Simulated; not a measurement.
# Simulated STM of Au(110)-(2x1)-La, longbridge site, part 2 of 3

Aim: Tersoff-Hamann images and vacuum spectra of Au(110)-(2x1)-La, longbridge site.

Plane-wave DFT, PBE, built-in PAW (the session's first sound run).

So far, work function, upper face (eV): step 2 (relaxing the slab) 2.63.

### Step 3. Band densities for the images

This step: plane-wave DFT, PBE, built-in PAW; Tersoff-Hamann images.

In the Tersoff-Hamann model the current follows the density of the states between the Fermi level and the bias, at the tip's place. That density is a faint tail, so the mesh is dense, empty bands are added and converged tightly, and narrow windows give the spectrum.

input.yaml reads:

```yaml
crystal:
  lattice:
    - [4.08, 0.0, 0.0]
    - [0.0, 5.7699913345, 0.0]
    - [0.0, 0.0, 25.6114515225]
  atoms:
    - { symbol: Au, position: [0.0, 0.0, 0.3318827905] }
    - { symbol: Au, position: [0.0, 0.5, 0.3318827905] }
    - { symbol: Au, position: [0.5, 0.25, 0.3882051677] }
    - { symbol: Au, position: [0.5, 0.75, 0.3882051677] }
    - { symbol: Au, position: [0.0, 0.0, 0.4464390689] }
    - { symbol: Au, position: [0.0, 0.5, 0.4522548264] }
    - { symbol: Au, position: [0.5, 0.260330705, 0.5106845283] }
    - { symbol: Au, position: [0.5, 0.739669295, 0.5106845283] }
    - { symbol: Au, position: [0.0, 0.0, 0.5576001407] }
    - { symbol: Au, position: [0.0, 0.5, 0.6206596924] }
    - { symbol: La, position: [0.5, 0.0, 0.6355038111] }
kpoints:
  mp_grid: { grid: [14, 10, 1] }
hamiltonian:
  xc: pbe
scf:
  occupations: { method: fermi_dirac, width: 0.05 }
  convergence: { dr2_threshold: 1.0e-09 }
  n_extra_bands: 23
efield:
  axis: 3
  dipole_correction: true
  ramp_position: 0.97
  ramp_width: 0.06
output:
  band_densities:
    - { e_range: [-0.2, 0] }
    - { e_range: [-0.7, 0] }
    - { e_range: [-1.5, 0] }
    - { e_range: [0, 0.2] }
    - { e_range: [0, 0.7] }
    - { e_range: [0, 1.5] }
    - { e_range: [-2.0, -1.8] }
    - { e_range: [-1.8, -1.6] }
    - { e_range: [-1.6, -1.4] }
    - { e_range: [-1.4, -1.2] }
    - { e_range: [-1.2, -1.0] }
    - { e_range: [-1.0, -0.8] }
    - { e_range: [-0.8, -0.6] }
    - { e_range: [-0.6, -0.4] }
    - { e_range: [-0.4, -0.2] }
    - { e_range: [0.2, 0.4] }
    - { e_range: [0.4, 0.6] }
    - { e_range: [0.6, 0.8] }
    - { e_range: [0.8, 1.0] }
    - { e_range: [1.0, 1.2] }
    - { e_range: [1.2, 1.4] }
    - { e_range: [1.4, 1.6] }
    - { e_range: [1.6, 1.8] }
    - { e_range: [1.8, 2.0] }
  band_residual_tolerance: 0.0001
  dos: { projected: true, e_range: [-5, 4] }
  write_potential: true
  write_density: true
  volumetric_format: npy
```

The run is started by

```console
$ dft run input.yaml --threads 4 --pin off --max-ram 6144MiB --backend cpu --events-out ev --progress --plain --runs-dir out
```

Numbers of over 12 decimals in the logs are rounded to 6 here.

What it wrote:

```text
La: projections on atomic orbitals take those of the free atom [Kr 4d10] 4f0 5s2 5p6 5d1 6s2, of charge +0.00 (hamiltonian.pseudopotentials.projection_atoms); the dataset's partial waves leave at most 1.9e-5 of an orbital's norm unspanned inside its sphere
[...]
Crystal: 11 atoms, lattice volume = 602.934 Å³
Basis set: ecut = 420 eV, 11791 PW (Γ)
Bands: 124, of which v1, the nominal top of the filled ones, is band 101 counted from 1 (100 counted from 0)
Symmetry: 4 space group operations
[...]
k-points: 48 of 140
[...]
SCF iter   1: F=—  HF=-137742.008924 eV  |F-HF|=—  |Δ(HF+E_count)|=         —  Δρ=2.10e-3  dr2=1.54e-1  ethr=1.77e-3  p=0.248 e·Å  D=7.43e-2 V/Å  ΔV_dip=-1.90 eV  dr2_dipole=1.55e-2  V_vac-E_F(+/−)=2.76/4.66 eV  ⟨swp⟩=7.1  Hψ=23648  notcnv=0  defer=62
[...]
SCF iter  11: F=-137742.023369 eV  HF=-137742.023369 eV  |F-HF|=3.20e-10  |Δ(HF+E_count)|=   1.78e-9  Δρ=1.81e-7  dr2=2.67e-10  ethr=1.00e-12  p=0.303 e·Å  D=9.09e-2 V/Å  ΔV_dip=-2.33 eV  dr2_dipole=2.64e-11  V_vac-E_F(+/−)=2.67/4.99 eV  ⟨swp⟩=17.7  Hψ=21001  notcnv=0
SCF 1 converged in 11 iterations: F = -137742.023369 eV  dr2 = 2.67e-10
[...]
NSCF: frozen V_eff on 47 k-points
efield: sawtooth ramp at fractional position 0.9700 (kept from the solve that this one continues, or follows in the run), width 0.0600; the density the first Hamiltonian is built on has a dipole p = 0.303 e·Å; the dipole correction subtracts the counter field D = 9.09e-2 V/Å, which shifts the + side's vacuum level by -2.33 eV against the − side's; the planar-averaged density in the ramp window peaks in size at 4.8e-6 e/Å³
WARN: The output density's exchange-correlation potential varies sharply where the density is thin. Do not read a vacuum level from v_tot or v_xc, or from such a field of the output density. On a cell that repeats whose density bears no net charge and no dipole along the vacuum's axis use v_es (v_loc + v_h of the components); under efield.dipole_correction with no amplitude use v_es + v_field, which holds any externa [...]
SCF converged after 11 iterations
Free energy (F): -137742.023369 eV
[...]
Internal energy: -137741.989194 eV  (E = F + TS)
E sigma→0 (E₀):  -137742.006282 eV
Entropy (-TS):   -0.034175 eV (-3.107 meV/atom)
Fermi energy:    3.958850 eV
Dipole field:    D = 0.090867 V/Å  (p = 0.302771 e·Å, saw-weighted, corrected)
Work function:   Φ+ = 2.6672 eV   Φ− = 4.9945 eV
[...]
--- Band table (eV; the first three rows and the last of 48) ---
  k-point 0: bands = [... 97 lower, 2.7159, 3.7504, 4.1177, 4.3130, 4.6047, 4.6296, 4.6712, 4.8494, ... 19 higher]
  k-point 1: bands = [... 97 lower, 2.6860, 3.3192, 3.6516, 4.0750, 4.5661, 4.7622, 4.8217, 4.9159, ... 19 higher]
  k-point 2: bands = [... 97 lower, 2.4066, 2.7321, 3.0906, 3.6733, 4.5722, 4.7176, 4.8590, 4.9202, ... 19 higher]
  k-point 47: bands = [... 97 lower, 2.7845, 2.9525, 3.1848, 3.8474, 4.3010, 4.3632, 4.3869, 4.9149, ... 19 higher]
--- Band densities, each state counted as filled ---
  window                                       electrons  max residual (eV)  cut levels
  e_range: [-0.2, 0]                            0.785714             3.1e-6           0
  e_range: [-0.7, 0]                            2.714286             3.1e-6           0
  e_range: [-1.5, 0]                            5.914286             3.1e-6           0
  e_range: [0, 0.2]                             1.142857             2.4e-5           0
  e_range: [0, 0.7]                             3.728571             5.0e-5           0
  e_range: [0, 1.5]                            21.271429             5.0e-5           0
  e_range: [-2, -1.8]                           4.100000             1.4e-6           0
  e_range: [-1.8, -1.6]                         3.014286             1.3e-6           0
  e_range: [-1.6, -1.4]                         0.942857             1.3e-6           0
  e_range: [-1.4, -1.2]                         1.000000             1.2e-6           0
  e_range: [-1.2, -1]                           0.642857             1.2e-6           0
  e_range: [-1, -0.8]                           0.942857             1.2e-6           0
  e_range: [-0.8, -0.6]                         0.557143             1.2e-6           0
  e_range: [-0.6, -0.4]                         0.957143             1.2e-6           0
  e_range: [-0.4, -0.2]                         0.657143             1.1e-6           0
  e_range: [0.2, 0.4]                           1.014286             2.8e-5           0
  e_range: [0.4, 0.6]                           1.000000             5.0e-5           0
  e_range: [0.6, 0.8]                           1.614286             4.9e-5           0
  e_range: [0.8, 1]                             6.128571             4.9e-5           0
  e_range: [1, 1.2]                             7.814286             4.2e-5           0
  e_range: [1.2, 1.4]                           2.142857             4.8e-5           0
  e_range: [1.4, 1.6]                           1.171429             3.0e-5           0
  e_range: [1.6, 1.8]                           1.914286             2.3e-5           0
  e_range: [1.8, 2]                             1.671429             3.6e-6           0
```

It took 5.7 min on 4 threads of Arm Neoverse V1, shared host; peak memory 4.1 GiB.

This step gave:

```
energy at zero smearing        : -137742.0063 eV
work function, upper face      : 2.667 eV
work function, lower face      : 4.994 eV
dipole along the normal        : 0.3028 e·Å
decay constant at -0.2 V       : 0.8597 Å⁻¹
decay constant at -0.7 V       : 0.8790 Å⁻¹
decay constant at -1.5 V       : 0.9255 Å⁻¹
decay constant at +0.2 V       : 0.8751 Å⁻¹
decay constant at +0.7 V       : 0.7299 Å⁻¹
decay constant at +1.5 V       : 0.6287 Å⁻¹
step between the vacuum levels : -2.327 eV
```

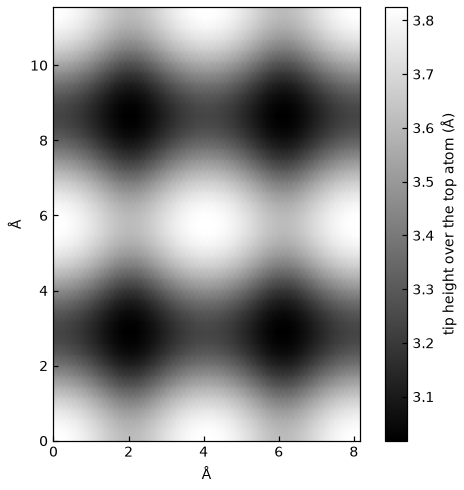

Tip height over the top atom over a1 and a2. Constant current at the density 5.762e-05 e/Å^3, sample bias +0.2 V. The cell is repeated, with its origin at the lower left corner.

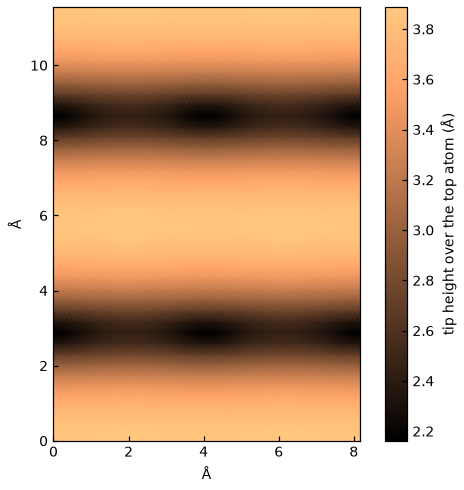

Tip height over the top atom over a1 and a2. Constant current at the density 4.206e-03 e/Å^3, sample bias +1.5 V. The cell is repeated, with its origin at the lower left corner.

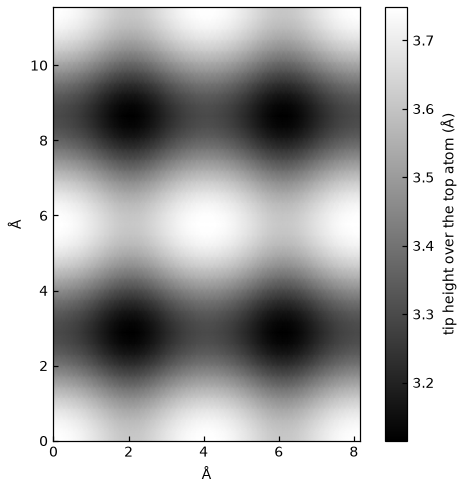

Tip height over the top atom over a1 and a2. Constant current at the density 5.516e-05 e/Å^3, sample bias -0.2 V. The cell is repeated, with its origin at the lower left corner.

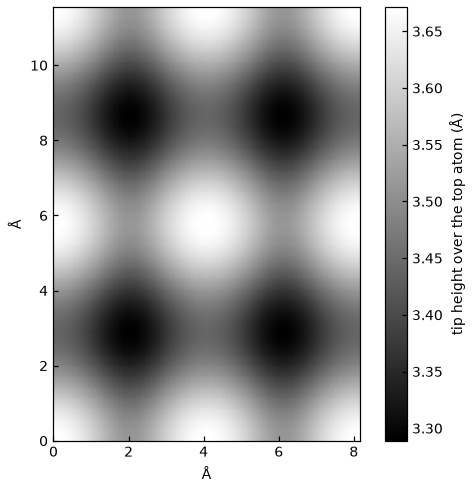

Tip height over the top atom over a1 and a2. Constant current at the density 1.790e-04 e/Å^3, sample bias -0.7 V. The cell is repeated, with its origin at the lower left corner.

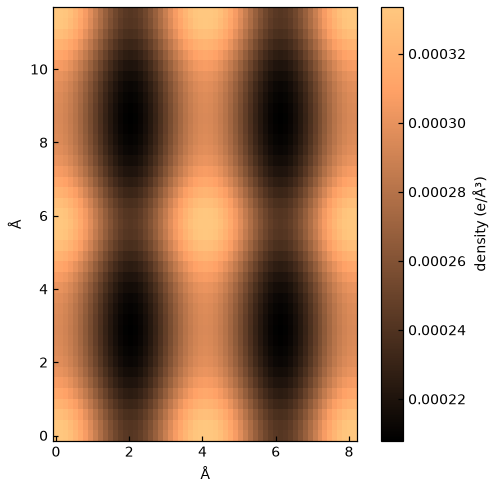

Density over a1 and a2. Constant height 3.5 Å over the top atom, sample bias -1.5 V. The cell is repeated, with its origin at the lower left corner.

The local density of states 4 A over the top atom by energy, zero at the Fermi level; values in e/(Å³ eV):

| energy (eV) | mean over the cell | over La (atom 11) |
| --- | --- | --- |
| -1.90 | 2.5e-5 | 1.5e-5 |
| -1.70 | 1.8e-5 | 1.2e-5 |
| -1.50 | 2.3e-5 | 1.8e-5 |
| -1.30 | 4.2e-5 | 2.6e-5 |
| -1.10 | 3.8e-5 | 1.9e-5 |
| -0.90 | 5.5e-5 | 4.3e-5 |
| -0.70 | 4.3e-5 | 3.4e-5 |
| -0.50 | 1.2e-4 | 1.0e-4 |
| -0.30 | 1.1e-4 | 1.2e-4 |
| -0.10 | 1.2e-4 | 1.4e-4 |
| 0.10 | 1.2e-4 | 1.5e-4 |
| 0.30 | 2.1e-4 | 2.8e-4 |
| 0.50 | 4.3e-4 | 5.3e-4 |
| 0.70 | 0.00132 | 0.00163 |
| 0.90 | 0.00341 | 0.00555 |
| 1.10 | 0.00160 | 0.00232 |
| 1.30 | 0.00390 | 0.00702 |
| 1.50 | 8.9e-4 | 0.00122 |
| 1.70 | 0.00112 | 0.00161 |
| 1.90 | 0.00264 | 0.00462 |

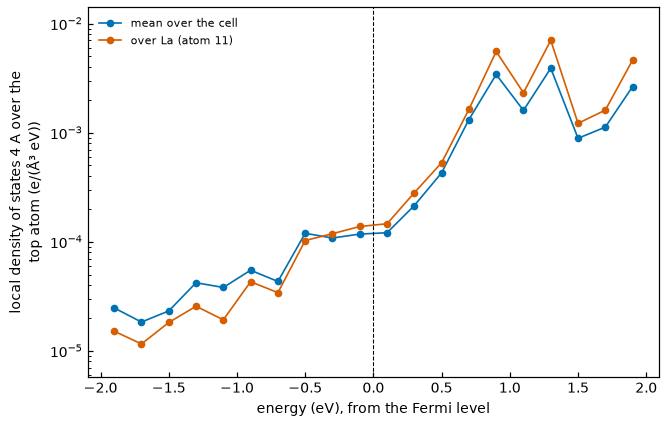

Local density of states 4 A over the top atom against energy.

States from 0 to 0.7 eV. Table of planar mean of the window's density by height over the top atom:

```
height over the top atom (Å)  planar mean of the window's density (e/Å³)
                        1.50                                     0.00744
                        1.75                                     0.00544
                        2.00                                     0.00396
                        2.25                                     0.00286
                        2.50                                     0.00205
                        2.75                                     0.00146
                        3.00                                     0.00103
                        3.25                                      7.3e-4
                        3.50                                      5.1e-4
                        3.75                                      3.6e-4
                        4.00                                      2.5e-4
                        4.25                                      1.7e-4
                        4.50                                      1.2e-4
                        4.75                                      8.1e-5
                        5.00                                      5.6e-5
                        5.25                                      3.8e-5
                        5.50                                      2.6e-5
                        5.75                                      1.8e-5
                        6.00                                      1.2e-5
                        6.25                                      8.0e-6
                        6.50                                      5.4e-6
                        6.75                                      3.7e-6
                        7.00                                      2.5e-6
                        7.25                                      1.7e-6
```

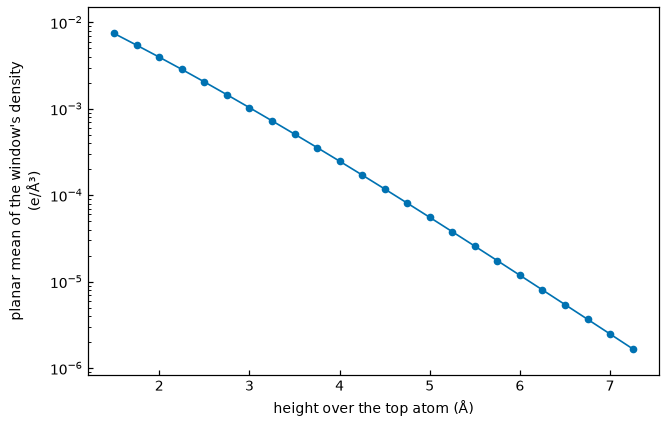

Planar mean of the window's density, plotted against height over the top atom.

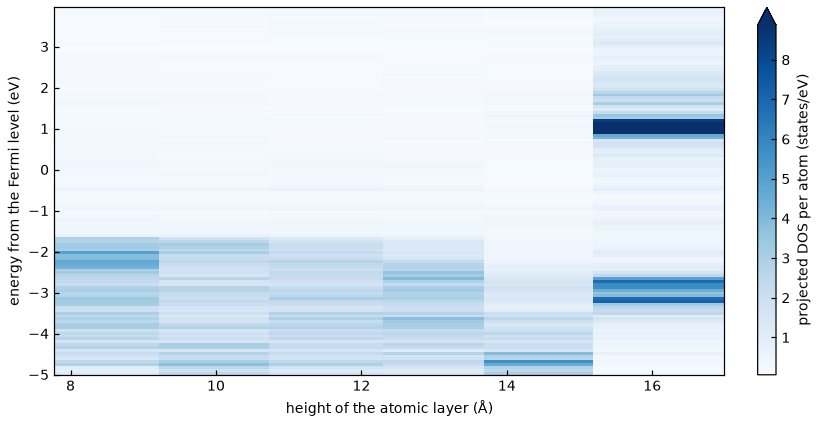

Projected DOS per atom over height of the atomic layer and energy from the Fermi level. Layers: Au2 Au2 Au2 Au2 Au LaAu from below.

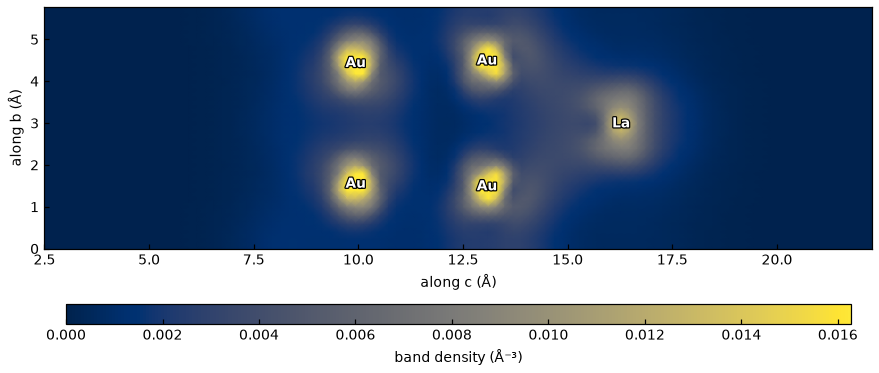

Band density in the cb plane at fractional x = 0.500, with atoms of Au and La within 0.2 Å of it. The map starts off the cell's origin, so that atoms lie inside it. The far vacuum is left out of the map.

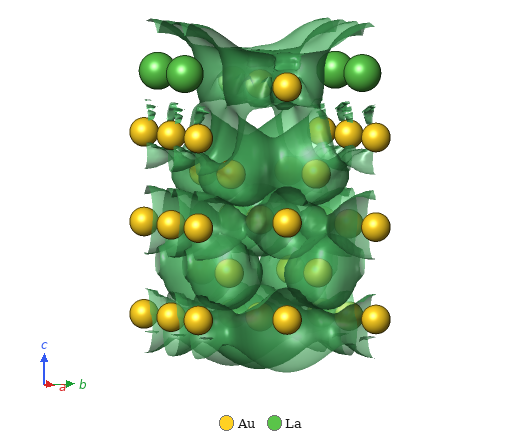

Surface of band density = 0.0023 Å⁻³, which holds about 70 % of the integral of its size. 2×1×1 cells are drawn.

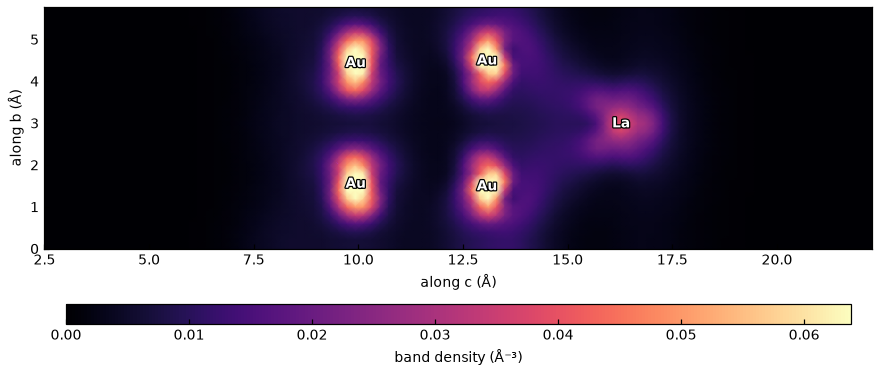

Band density in the cb plane at fractional x = 0.500, with atoms of Au and La within 0.2 Å of it. The map starts off the cell's origin, so that atoms lie inside it. The far vacuum is left out of the map.

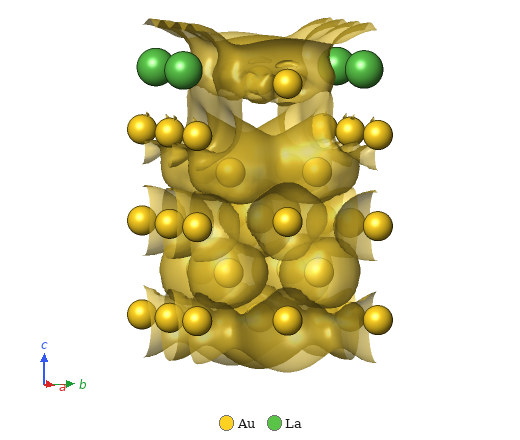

Surface of band density = 0.008 Å⁻³, which holds about 70 % of the integral of its size. 2×1×1 cells are drawn.

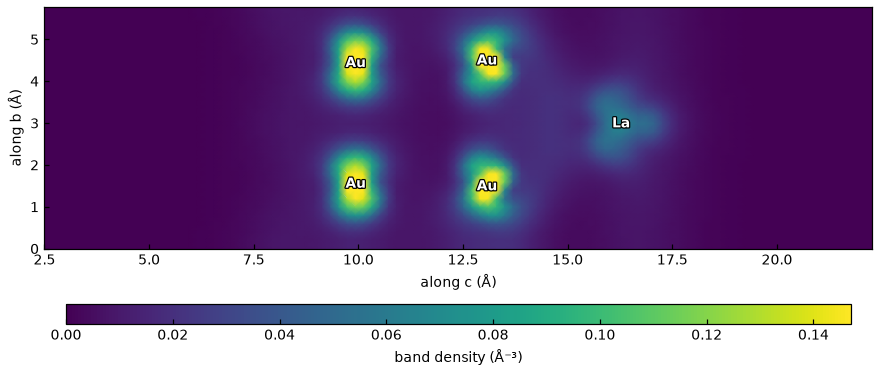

Band density in the cb plane at fractional x = 0.500, with atoms of Au and La within 0.2 Å of it. The map starts off the cell's origin, so that atoms lie inside it. The far vacuum is left out of the map.

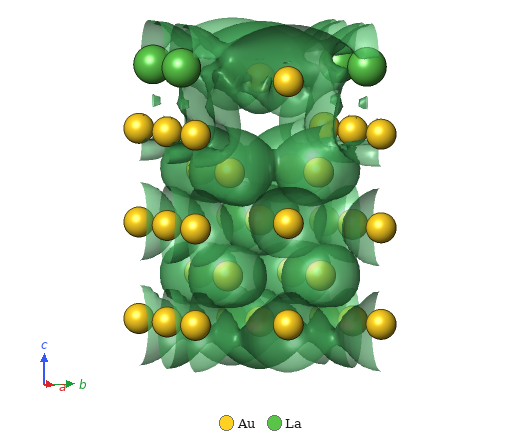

Surface of band density = 0.018 Å⁻³, which holds about 70 % of the integral of its size. 2×1×1 cells are drawn.

By hand: a state at energy E under a flat barrier decays with κ = 0.512 √(barrier in eV) Å⁻¹. For the window at +0.2 V the mean barrier is 2.67 − (+0.10) = 2.57 eV, so κ = 0.82 Å⁻¹ for states at the zone centre; the fit gives 0.88 Å⁻¹. It is larger, as for states with momentum along the surface, which decay faster.

Over the biases and setpoints the corrugation runs from 0.27 to 1.7 Å.

(Part 2 of 3 ends here.)

[Logs are printed without paths, hosts, clocks, repeated set-up lines and the standing remarks that a program may print on its own settings, such as how far it seeks lower states.]

[Hosts, paths, dates, database ids (printed as entryN), source tags and the programs' standing remarks are cut or masked in the printed files.]
